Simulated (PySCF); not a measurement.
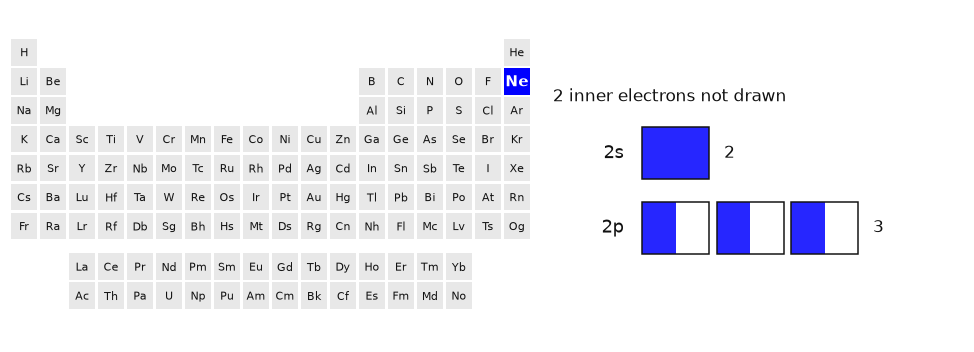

Fig. 1: Left, the place of neon in the periodic table; right, the outer shells of the nominal configuration: a box for each of the 2l + 1 orbitals, shaded by the share of the shell that is filled, with the electron count at the right.

# Atomic calculation, with input and output: Ne³⁺

System: Ne³⁺, configuration 1s2 2s2 2p3, multiplicity 4.
Method: unrestricted PBE, x2c-QZVPPall plus 1 even-tempered diffuse shell per l, spin-free X2C-1e, Gaussian nucleus (PySCF).

## The input
```python
from pyscf import gto, scf, dft, mp, cc
import basis_set_exchange as bse
mol = gto.M(atom="Ne 0 0 0", charge=3, spin=3, symmetry="D2h",
            basis=gto.basis.parse(bse.get_basis("x2c-QZVPPall", elements=["Ne"], fmt="nwchem", augment_diffuse=1)),
            nucmod="G")
mf = dft.UKS(mol, xc="PBE").sfx2c1e()
mf.irrep_nelec = {'Ag': (2, 2), 'B1u': (1, 0), 'B2u': (1, 0), 'B3u': (1, 0)}
mf.kernel()
```

The script is an equivalent of what the driver set up; the driver started from orbitals of its own, so the log can be shorter than this script's would be, and it computed the properties (radii, ⟨L²⟩, response) afterwards. It held the occupations shell by shell, which the script's counts by irreducible representation don't always enforce.

Hardware: 1 CPU thread, shared host.

## The program's output (extracts)
```
damping factor = 0
level_shift factor = 0
DIIS = <class 'pyscf.scf.diis.CDIIS'>
diis_start_cycle = 1
diis_space = 10
diis_damp = 0
SCF conv_tol = 1e-09
SCF conv_tol_grad = None
number electrons alpha = 5  beta = 2
XC functionals = PBE
    J. P. Perdew, K. Burke, and M. Ernzerhof.,  Phys. Rev. Lett. 77, 3865 (1996)
    J. P. Perdew, K. Burke, and M. Ernzerhof.,  Phys. Rev. Lett. 78, 1396 (1997)
    J. P. Perdew, K. Burke, and M. Ernzerhof.,  Phys. Rev. Lett. 77, 3865 (1996)
    J. P. Perdew, K. Burke, and M. Ernzerhof.,  Phys. Rev. Lett. 78, 1396 (1997)
cycle= 1 E= -124.352100591267  delta_E= -0.00412  |g|= 0.00827  |ddm|= 0.074
cycle= 2 E= -124.352103977132  delta_E= -3.39e-06  |g|= 0.00145  |ddm|= 0.00208
cycle= 3 E= -124.352104245027  delta_E= -2.68e-07  |g|= 0.000258  |ddm|= 0.000455
cycle= 4 E= -124.352104255428  delta_E= -1.04e-08  |g|= 7.59e-06  |ddm|= 8.05e-05
cycle= 5 E= -124.352104255438  delta_E= -9.89e-12  |g|= 2.31e-07  |ddm|= 2.46e-06
converged SCF energy = -124.352104255438  <S^2> = 3.7509158  2S+1 = 4.0004579
```

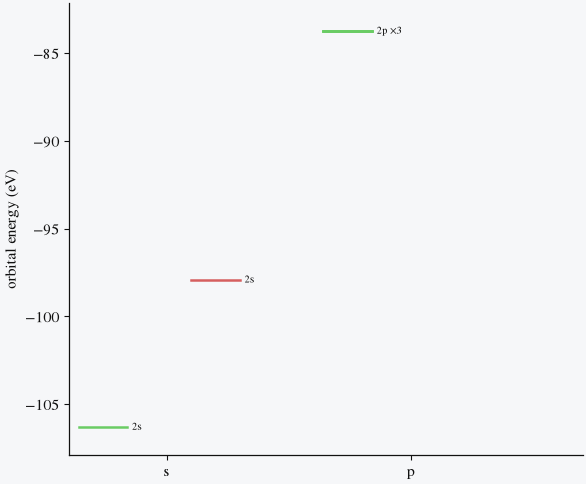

Fig. 2: Orbital energies of the mean field, from the top down to −106.3 eV, by angular momentum, α spin at the left of each column and β at the right; ×n counts the orbitals under one label. The highest filled orbital is 2p α at −83.7 eV, the lowest empty one p β at −74.9 eV.

## Key numbers

```
      quantity                value
       outcome            converged
  total energy  −124.352104 hartree
          ⟨S²⟩                3.751
SCF iterations                    5
```
